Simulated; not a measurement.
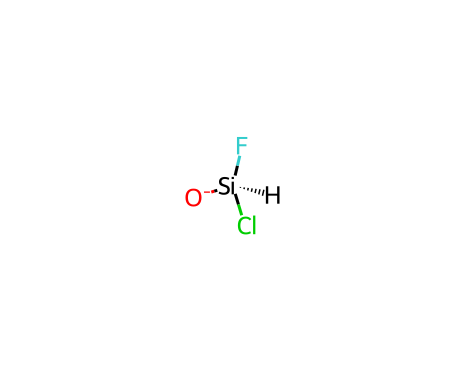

State: charge −1, singlet. Computed geometry: PBE0-D4/def2-TZVPD optimisation. No frequency run is at hand to confirm it as a minimum. Properties computed with RKS PBE0-D4/def2-TZVPPD.

> Give the HOMO energy (Kohn–Sham orbital) at this level.

−2.50 eV.

Run time: the PBE0-D4/def2-TZVPPD run behind this (5 atoms in its input) needed 3.6 s on 2 threads of Arm Neoverse V2. The host was shared, and the program was a development build.
